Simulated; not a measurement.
**Single-point calculation of SiC**

The run: single-point calculation of SiC (F-43m, 4 atoms in the cell). Method and program: DFT, PBE, dispersion d4, all-electron LAPW, no spin polarisation.

Figures and captions count atoms from 1; the log counts them from 0 in places.

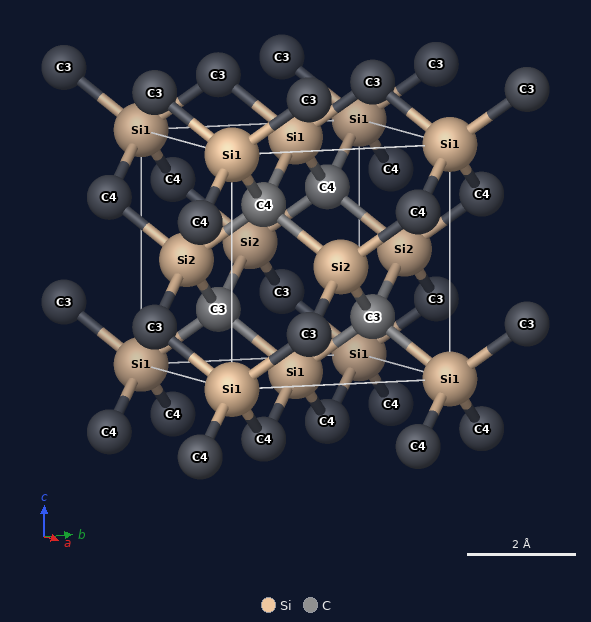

Fig. 1: The structure (ball-and-stick view of the cell 2 times as large as that of the calculation, set on its symmetry axes, seen slightly off an axis; neighbours outside the cell are drawn fainter; atoms are numbered from 1 in the order of the input). An atom can appear more than once, as a periodic image. Near neighbours in the periodic cell (some may lie outside the picture): Si has 4 C at 1.90 Å; C has 4 Si at 1.90 Å.

### The input
```yaml
crystal:
  lattice:
    - [-2.1898574477, 2.1898574477, 0.0]
    - [0.0, 0.0, 4.3797148953]
    - [2.1898574477, 2.1898574477, 0.0]
  atoms:
    - { symbol: Si, position: [0.0, 0.0, 0.0] }
    - { symbol: Si, position: [0.5, 0.5, 0.5] }
    - { symbol: C, position: [0.0, 0.25, 0.5] }
    - { symbol: C, position: [0.5, 0.75, 0.0] }
kpoints:
  mp_grid: { grid: [8, 6, 8] }
scf:
  occupations: { method: fermi_dirac, width: 0.02 }
hamiltonian:
  xc: pbe
  pseudopotentials: { kind: all_electron, lapw: { basis_error: 0.001 } }
  dispersion: d4
output:
  forces: true
  stress: true
  eigenvalues: true
```

Run on 2 threads of Intel Xeon @ 2.50GHz (Skylake/Cascade Lake), 12 GiB of memory available, shared host.

Launch command:
```bash
dft run input.yaml --threads 2 --pin off --max-ram 4096MiB --backend cpu --events-out ev --progress --plain --runs-dir out
```

### Output
```
LAPW: plane waves up to 9.515 Å⁻¹, error target 1.0e-3 eV per atom; small_component_spin mean_spin; C in spheres of 0.891 Å, 6 of its electrons in bands, Dirac shells []; Si in spheres of 1.006 Å, 12 of its electrons in bands, Dirac shells [] (how accurate: hamiltonian.pseudopotentials.lapw.basis_error, Limitations)
Engine: dft, x86_64-unknown-linux-gnu
Pseudopotentials: kind: all_electron
Pseudopotential: Si, LAPW, valence charge 12, lapw/all_electron/scalar/gaussian/Si, Koelling and Harmon's equation, gaussian nucleus
Pseudopotential: C, LAPW, valence charge 6, lapw/all_electron/scalar/gaussian/C, Koelling and Harmon's equation, gaussian nucleus
Functional definition: PBE
  parameter kappa = 0.804
  parameter beta = 0.06672455060314922
  exchange = pbe_x(kappa = kappa, mu = beta*pi^2/3)
  correlation = pbe_c(beta = beta)
Crystal: 4 atoms, lattice volume = 42.006 Å³
Basis set: ecut = 344.93335029513736 eV, 609 PW (Γ), exchange–correlation at level 2
Bands: 22, of which v1, the nominal top of the filled ones, is band 18 counted from 1 (17 counted from 0)
Symmetry: 16 space group operations
Space group: F-43m (ITA 216), of the structure as read, at distance tolerance 3.5e-5 Å
k-points: 60 of 384 (time reversal used)
Non-local potential: Si, projectors of the file, none
Non-local potential: C, projectors of the file, none
Initial density: superposition of atomic densities (chi_scale 0.1, normalization cell, long waves kept (reshape's long-wave potential 0.00 eV rms))
Initial wavefunctions: plane waves of lowest kinetic energy (no species holds an atomic orbital)
Functional: x = pbe(κ = 0.804, μ = 0.2195149727645171), c = pbe(β = 0.06672455060314922)
iter 1 solved again at ethr=2.66e-2 eV; its pass at ethr=1.00e-1 eV (dr2=9.56e0 eV) is discarded
SCF iter   1: F=—  HF=-17863.978379 eV  |F-HF|=—  |Δ(HF+E_count)|=         —  Δρ=1.38e-1  dr2=9.57e0  ethr=2.66e-2  ⟨swp⟩=2.0  Hψ=9269  notcnv=0
preconditioner: auto → none  [insulator: Δε(μ)=3.468 eV  Ē_g=12.741 eV  σ=0.020 eV  W_gap=1.00  n_scr=14 (ndim 8)  ℏωp=22.9 eV  f_vac=0.000  D(μ)=0.00/eV (n_scr^D=0)  ε∞_Penn≈4.2]
iter 2 solved again at ethr=1.07e-3 eV; its pass at ethr=2.66e-2 eV (dr2=3.86e-1 eV) is discarded
SCF iter   2: F=—  HF=-17860.587198 eV  |F-HF|=—  |Δ(HF+E_count)|=    3.39e0  Δρ=3.74e-2  dr2=3.89e-1  ethr=1.07e-3  ⟨swp⟩=2.1  Hψ=6951  notcnv=0
SCF iter   3: F=—  HF=-17860.380450 eV  |F-HF|=—  |Δ(HF+E_count)|=         —  Δρ=1.66e-2  dr2=7.23e-2  ethr=1.07e-3  ⟨swp⟩=3.0  Hψ=4061  notcnv=0
the basis was enlarged: its passes take 377.0 KiB over the memory plan, 2 of 2 planned eigensolver slots
SCF iter   4: F=—  HF=-17860.376150 eV  |F-HF|=—  |Δ(HF+E_count)|=   4.30e-3  Δρ=1.12e-3  dr2=4.50e-4  ethr=2.01e-4  ⟨swp⟩=2.0  Hψ=3540  notcnv=0
SCF iter   5: F=—  HF=-17860.376203 eV  |F-HF|=—  |Δ(HF+E_count)|=   5.32e-5  Δρ=1.89e-4  dr2=7.30e-6  ethr=1.25e-6  ⟨swp⟩=3.0  Hψ=3715  notcnv=0
SCF iter   6: F=—  HF=-17860.376215 eV  |F-HF|=—  |Δ(HF+E_count)|=   1.20e-5  Δρ=5.38e-5  dr2=8.08e-7  ethr=2.03e-8  ⟨swp⟩=3.0  Hψ=3783  notcnv=0
SCF iter   7: F=-17860.376215 eV  HF=-17860.376215 eV  |F-HF|=5.51e-9  |Δ(HF+E_count)|=   2.73e-7  Δρ=5.04e-6  dr2=5.63e-9  ethr=2.24e-9  ⟨swp⟩=3.0  Hψ=3679  notcnv=0
SCF 1 converged in 7 iterations: F = -17860.376215 eV  dr2 = 5.63e-9
SCF converged after 7 iterations
Free energy (F): -17860.376215 eV
Harris-Foulkes:  -17860.376215 eV  (|F-HF|=5.51e-9)
Internal energy: -17860.376215 eV  (E = F + TS)
E sigma→0 (E₀):  -17860.376215 eV
Fermi energy:    11.243141 eV
--- Per-component energies (eV) ---
  E_band       = -2372.011230
  E_kinetic    = 17895.218171
  E_xc         = -1434.437603
  E_electrostatic = -34319.855575  (all electrons and nuclei)
  E_disp       = -1.301208  (pairwise vdW)
  E_smearing   = -0.000000  (= −TS)
  E_closure    = 0.000000  (closes the sum)
  E_atoms      = -17828.979414  (free atoms, spherical and without spin; not in F)
  Σ components = -17860.376215   (vs F -17860.376215, Δ=0.00e0)
  Basis errors (estimates in eV, not in F): energy 5.4e-4 per atom: plane waves 4.9e-4 (3.0e-4 summed), levels above the bands 1.4e-142, relativity 2.1e-8, radial functions 5.6e-5, core shells 1.0e-13; eigenvalues (radial functions only) 4.0e-6; not estimated: angular momenta, meshes, grids; target (lapw.basis_error) 1.0e-3; muffin-tin radii C 0.891 Å, Si 1.006 Å
--- Forces (eV/Å), atoms counted from 1 ---
  atom   1  Si    -0.00000000    -0.00000000     0.00000000
  atom   2  Si    -0.00000000     0.00000000     0.00000000
  atom   3  C      0.00000000    -0.00000000    -0.00000000
  atom   4  C      0.00000000    -0.00000000    -0.00000000
  max |Σ_I F_I| component: 2.78e-17 eV/Å
--- Stress (GPa, compression-positive) ---
       -4.045612       0.000000      -0.000000
        0.000000      -4.045612       0.000000
       -0.000000       0.000000      -4.072281
  P = ⅓ Tr σ = -4.0545 GPa (-40.545 kbar)
--- Band table (eV; the first three rows and the last of 60) ---
  k-point 0: bands = ["-253.0791", "-253.0791", "-122.6471", "-122.6470", "-78.6906", "-78.6898", "-78.6898", "-78.6892", "-78.6891", "-78.6891", "-4.7344", "0.2140", "2.8014", "7.3951", "7.3951", "10.5538", "10.5539", "10.5539", "11.9256", "14.8232", "16.6025", "17.7543"]
  k-point 1: bands = ["-253.0791", "-253.0791", "-122.6471", "-122.6470", "-78.6906", "-78.6898", "-78.6897", "-78.6892", "-78.6892", "-78.6891", "-4.5332", "0.2630", "2.9556", "6.3766", "7.5460", "9.6432", "10.1505", "10.5300", "12.6548", "15.7942", "17.0095", "17.6903"]
  k-point 2: bands = ["-253.0791", "-253.0791", "-122.6471", "-122.6470", "-78.6904", "-78.6900", "-78.6896", "-78.6896", "-78.6894", "-78.6892", "-3.9384", "0.2091", "3.3129", "5.0848", "7.8673", "7.9800", "9.0701", "10.3939", "13.6489", "17.5221", "17.6926", "18.2126"]
  k-point 59: bands = ["-253.0791", "-253.0791", "-122.6470", "-122.6470", "-78.6902", "-78.6902", "-78.6901", "-78.6901", "-78.6898", "-78.6898", "0.4373", "0.4373", "3.5497", "3.5497", "5.6331", "5.6331", "5.9238", "5.9238", "15.7411", "15.7411", "19.8441", "19.8441"]
```

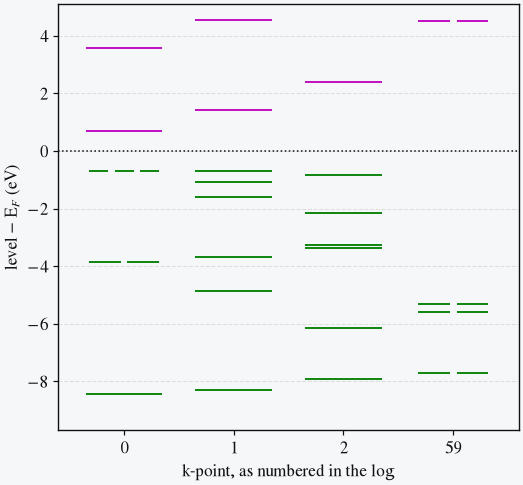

Fig. 2: Kohn–Sham levels near the Fermi level (dotted) at the few k-points that the log prints; levels within 0.02 eV of each other stand side by side. Among these points the highest filled and lowest empty levels are 1.37 eV apart, which is the gap on the mesh.

### Results in brief

| quantity | value |
| --- | --- |
| outcome | converged |
| space group (tolerance 0.01 Å) | F-43m (216) |
| electrons in bands (core shells apart) | 36 |
| free energy | −17860.3762 eV |
| Fermi energy | 11.243 eV |
| gap on the k-point mesh | 1.37 eV |
| pressure | −4.05 GPa |
| largest force (length of the vector) | under 0.001 eV/Å |
| wall time | 25 s (CPU time 49 s) |
| peak memory | 0.43 GiB |

### Notes

Settings chosen away from the usual ones: hamiltonian.dispersion = "d4".
